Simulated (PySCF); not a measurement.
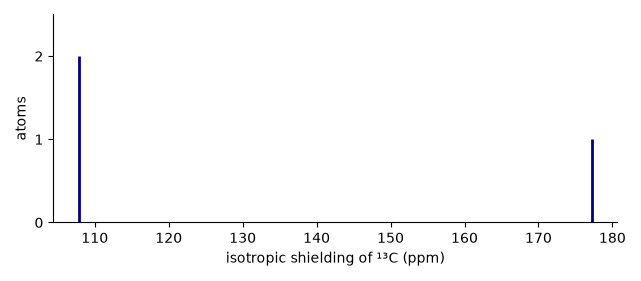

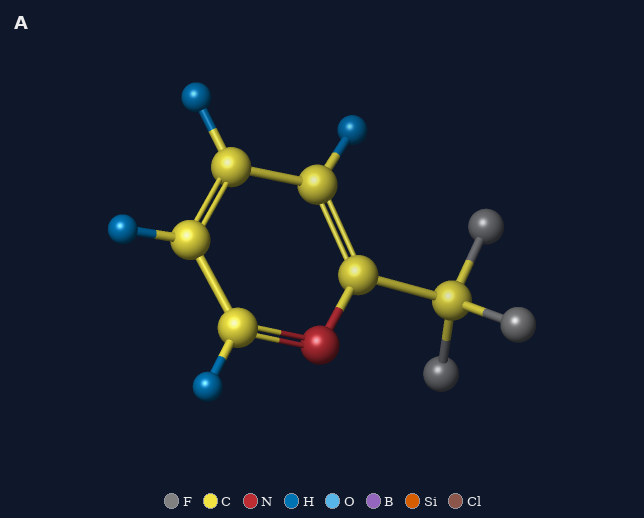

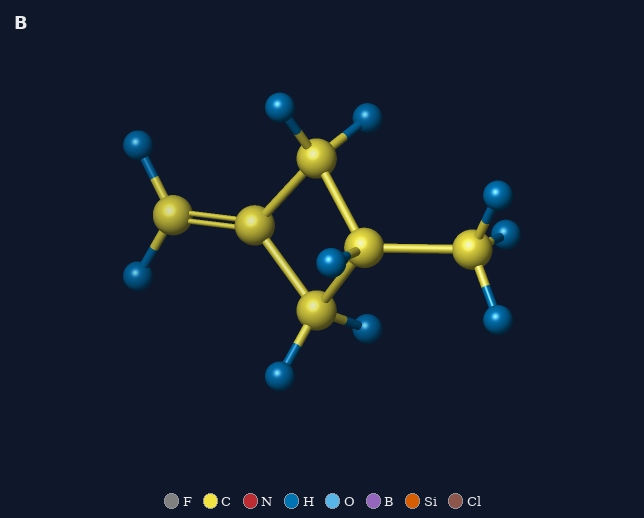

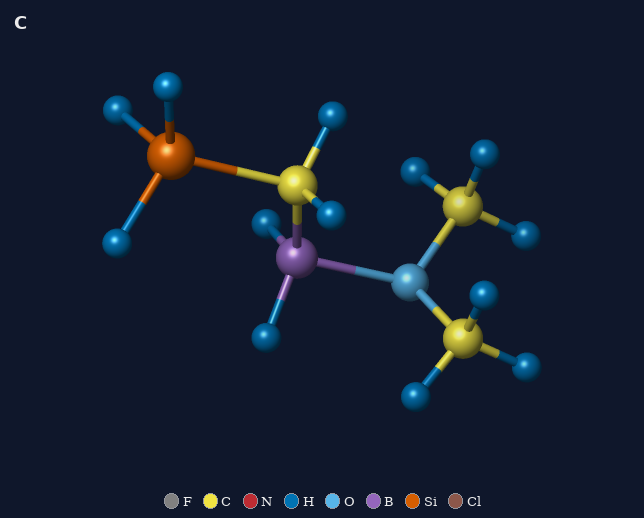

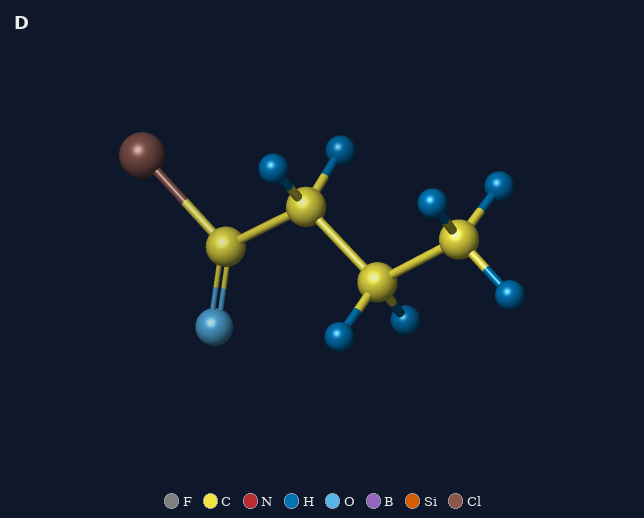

The sticks are computed shieldings of one of the molecules, for one fixed geometry (PBE0-D3(BJ)/def2-SVP) with near-equal lines merged to their mean. Low shielding means a high chemical shift. Method: GIAO WP04/pcSseg-1 NMR shielding, non-relativistic, gas phase (PySCF 2.14.0).

**Which molecule gives this pattern?**

C, `C[O+](C)[BH2-]C[SiH3]`. Its 3 C atoms give lines at 107.8 (2 atoms), 177.2 ppm.

Time and hardware: 4 timed runs behind this (WP04/pcSseg-1 NMR shielding) took 11 to 21 s of wall time each, on one thread of Arm Neoverse V1 or Arm Neoverse V2 (where recorded). Some shared hosts.
